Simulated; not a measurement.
# Relaxation around Cr on the Al site in AlP

Cr on the Al site in AlP, a crystal with space group F4̄3m: neutral, in a supercell of 64 atoms whose total spin moment was set to 3 μB. The atoms were relaxed with PBE.

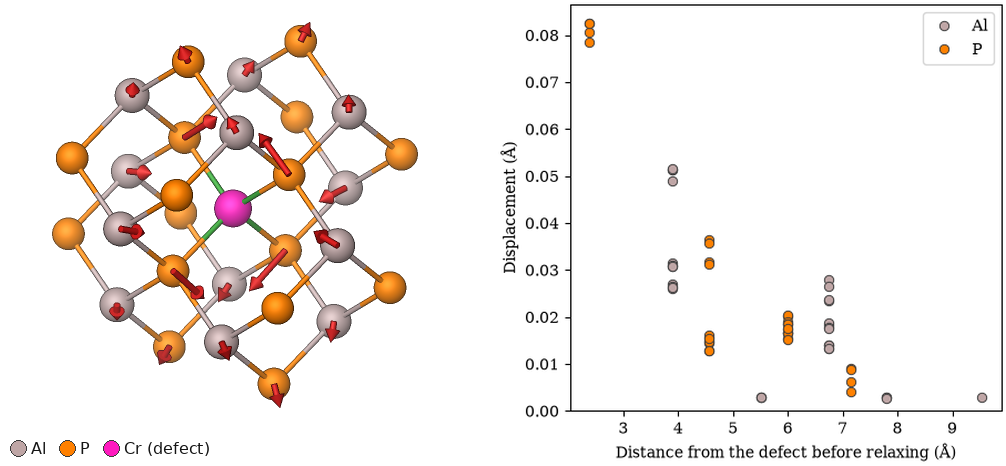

Left: the surroundings of the defect before relaxing, with arrows 18 times as long as the displacements. Right: how far each other atom moves.

The nearest neighbours of the Cr atom are four P. Their distance from it shrinks from 2.38 to 2.36 Å on average. Most of their motion is sideways. The largest displacement of another atom is 0.08 Å; beyond 5.5 Å, half the shortest distance between a defect and its periodic image, no atom moves by more than 0.03 Å.

Run time: 3.2 min on 4 threads of Arm Neoverse V2, shared host (relaxation of atoms, PBE, spin-polarised, Al31CrP32, 64 atoms, k-mesh 1×1×1, cutoff 420 eV).
